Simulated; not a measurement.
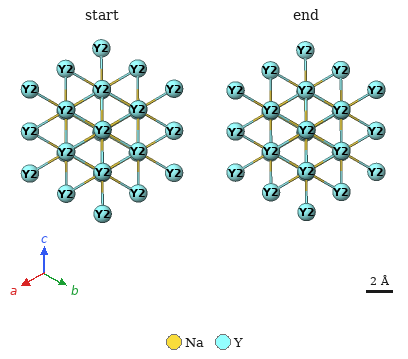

The structure of crystalline NaY (a generated structure, set up in Pm-3m) before (left) and after (right) a relaxation, at one scale.

Style: ball-and-stick. Shown: the cell of the calculation, repeated 2 × 2 × 2 with one cell outlined, from a free direction.

Case: relaxed at 2 GPa.

The calculation used an electronic-structure code, DFT PBEsol, scalar-relativistic, plane waves, PAW. Set-up: plane-wave cutoff 420 eV; k-point mesh 10 × 10 × 10; occupations fermi dirac; smearing width 0.15 eV; target pressure 2 GPa; no spin polarisation; cell and atoms relaxed; force threshold 0.001 eV/Å; at most 60 steps.

**What changed between the two?**

After 3 accepted moves (4 points after the start) the energy has risen by 12.7 meV per atom. With the target pressure of 2 GPa, the enthalpy E + pV changes by −14.1 meV per atom. All forces vanish by symmetry, so only the cell relaxes. Pressure: 0.00 GPa at the start and 2.00 GPa at the end. The SCF was repeated once at an unchanged geometry on a basis and grid sized afresh for the cell, which shifted the energy by 0.1 meV per atom at most. No atom moves by more than 0.005 Å relative to the cell. The volume changes by −6.9 %, with a = b = c 3.966 → 3.873 Å (−2.3 %). Some distances before and after: Na–Y 3.434 → 3.354 Å. The space group stays Pm-3m (No. 221). Cost: 14 s on 1 thread of Arm Neoverse V2, on a shared host, peak memory 0.41 GiB.
